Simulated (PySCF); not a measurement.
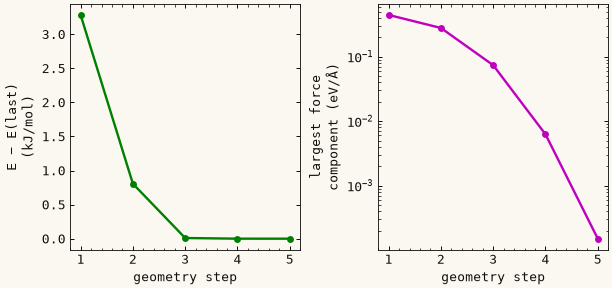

History of a geometry optimisation. The start has point group C2v, which is kept. A held symmetry can leave a saddle point.

The run: GdO2- molecule (charge −1), multiplicity 8, by PySCF 2.14.0, UKS-based PBE0, Gd def2-SVP with ECP28, O def2-SVP; non-relativistic Hamiltonian with scalar-relativistic core potentials; density fitting.

### How did the optimisation end?

The optimisation met its thresholds at geometry 5, counting the start as the first. The energy fell by about 3.3 kJ/mol from the first step to the last. The largest force component goes from about 0.44 eV/Å at the start to 1.5 × 10⁻⁴ eV/Å at the end.

Run time: the PySCF run behind this (3 atoms in its input) took 14 s of wall time on 4 threads (processor not recorded).
